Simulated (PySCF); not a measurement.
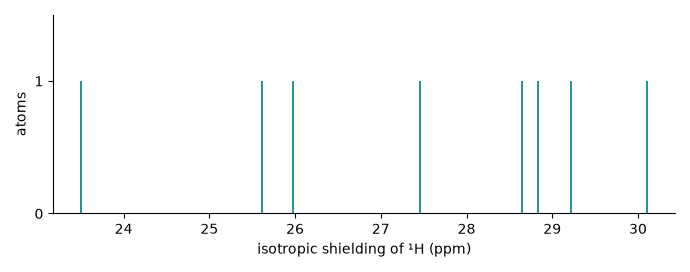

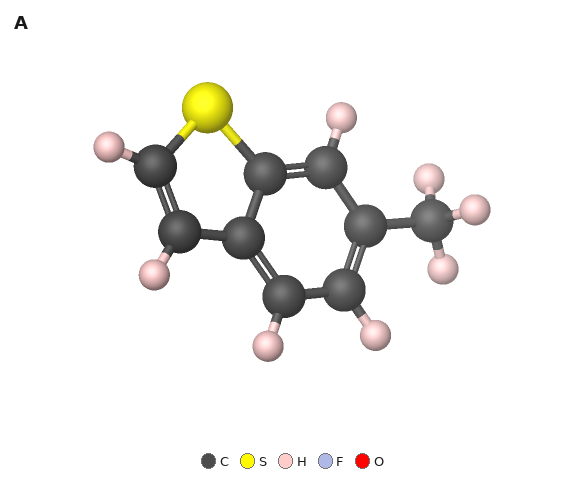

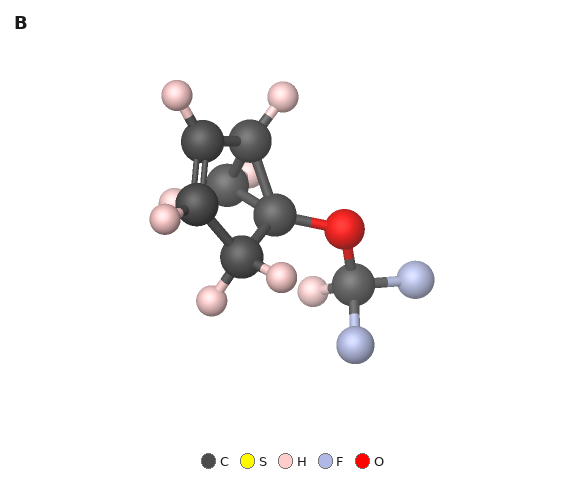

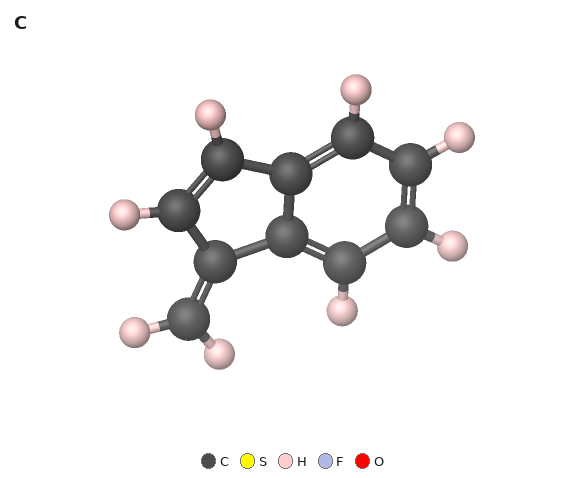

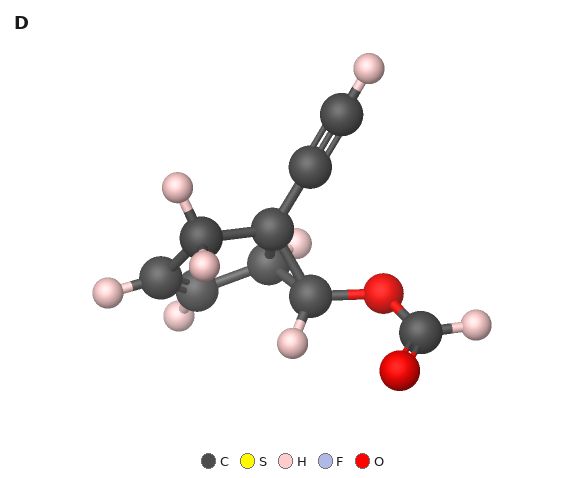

The sticks are computed shieldings of one of the molecules, for one fixed geometry (GFN2-xTB) with near-equal lines merged to their mean. Low shielding means a high chemical shift. Method: GIAO PBE0/pcSseg-1 NMR shielding, non-relativistic, gas phase (PySCF 2.14.0).

Question: Which molecule gives this pattern?

Answer: D, `C#C[C@@]12CC=C[C@@H]1[C@H]2OC=O`. Its 8 H atoms give lines at 23.51, 25.62, 25.98, 27.46, 28.64, 28.84, 29.22, 30.10 ppm.

Run times: 4 timed runs behind this (PBE0/pcSseg-1 NMR shielding; inputs of 18 to 19 atoms) took 34 to 47 s of wall time each, on one thread (processor not recorded).
